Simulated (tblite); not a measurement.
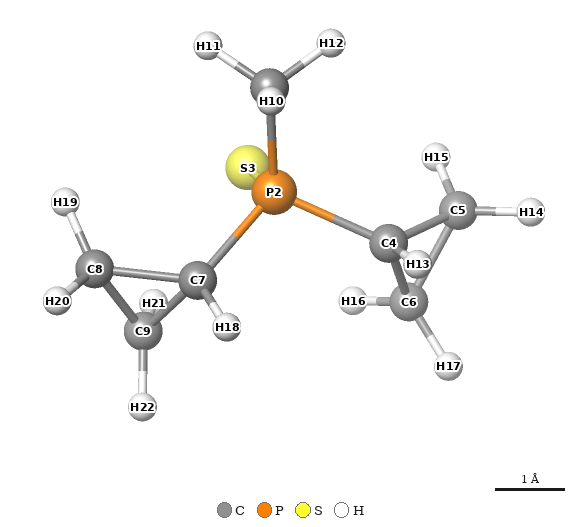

Starting structure of C7H13PS. Style: ball-and-stick. Shown at a tilt.

These are results of GFN2-xTB geometry optimisation, gas phase (tblite), not measurements.

```xyz
22

C    -0.1052    2.3564    0.0983
P    -0.0120    0.5636    0.1862
S     0.2607    0.0741    1.8446
C    -1.5632   -0.2382   -0.3282
C    -2.6633   -0.4289    0.6946
C    -1.7886   -1.6032    0.2808
C     1.2744   -0.1308   -0.8744
C     2.7311    0.1011   -0.5611
C     2.1140   -1.2333   -0.2186
H    -0.0612    2.7300   -0.9487
H     0.6978    2.8728    0.6396
H    -1.0791    2.7105    0.5395
H    -1.9073   -0.0684   -1.3379
H    -3.6893   -0.3759    0.2847
H    -2.4649   -0.0917    1.7356
H    -1.0143   -1.9027    1.0473
H    -2.2341   -2.4125   -0.3183
H     0.9697   -0.3735   -1.9106
H     3.0180    0.8081    0.2508
H     3.3595    0.1779   -1.4796
H     1.8765   -1.4098    0.8592
H     2.2707   -2.1061   -0.8854
```

> Predict the outcome.

The largest moves after the best rigid fit, 0.51 Å, are those of H10 and H11. Largest moves by element: H 0.51 Å, S 0.44 Å, C 0.21 Å, P 0.18 Å. Some distances before and after: P2–S3 1.751 → 1.935 Å, C6–H16 1.130 → 1.081 Å, C1–P2 1.797 → 1.838 Å, C1–H12 1.126 → 1.090 Å. Among the angles between lasting bonds that change: C1–P2–C7 113.1° → 103.3°, S3–P2–C4 106.1° → 115.4°, C1–P2–C4 112.4° → 103.9°. Over 124 geometry steps the energy falls by 156.4 kJ/mol.

The structure at the end:

```xyz
22

C    -0.1738    2.2931   -0.0895
P     0.0189    0.5215    0.3609
S     0.4200    0.2161    2.2295
C    -1.5176   -0.2570   -0.2493
C    -2.6478   -0.4090    0.7267
C    -1.8577   -1.6043    0.3196
C     1.2787   -0.0788   -0.8197
C     2.7146    0.1063   -0.4209
C     2.1094   -1.2550   -0.3976
H    -0.4113    2.4138   -1.1442
H     0.7611    2.8035    0.1416
H    -0.9690    2.7176    0.5225
H    -1.7518   -0.0577   -1.2885
H    -3.6568   -0.2940    0.3601
H    -2.4923   -0.0313    1.7283
H    -1.1761   -2.0175    1.0506
H    -2.3056   -2.3380   -0.3331
H     1.0114    0.0194   -1.8656
H     2.9060    0.5776    0.5339
H     3.4323    0.3534   -1.1889
H     1.9004   -1.6860    0.5724
H     2.3972   -1.9740   -1.1500
```

After the run, drawn alike:

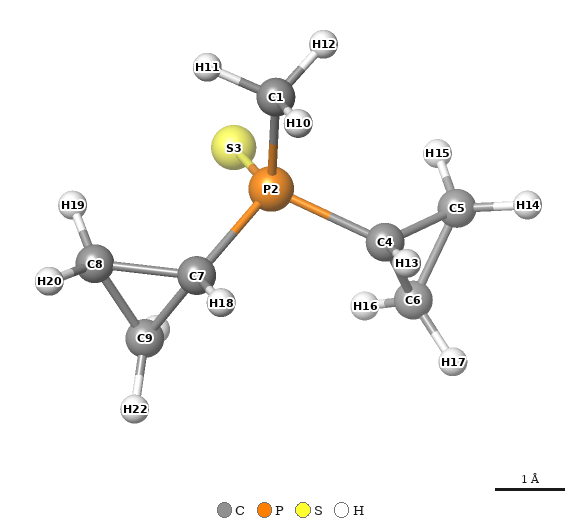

Timing: the GFN2-xTB geometry optimisation behind this (22 atoms in its input) took 0.91 s of wall time on one thread of Arm Neoverse V2, with a peak memory of 0.18 GiB. The host was shared, so the time is rough.
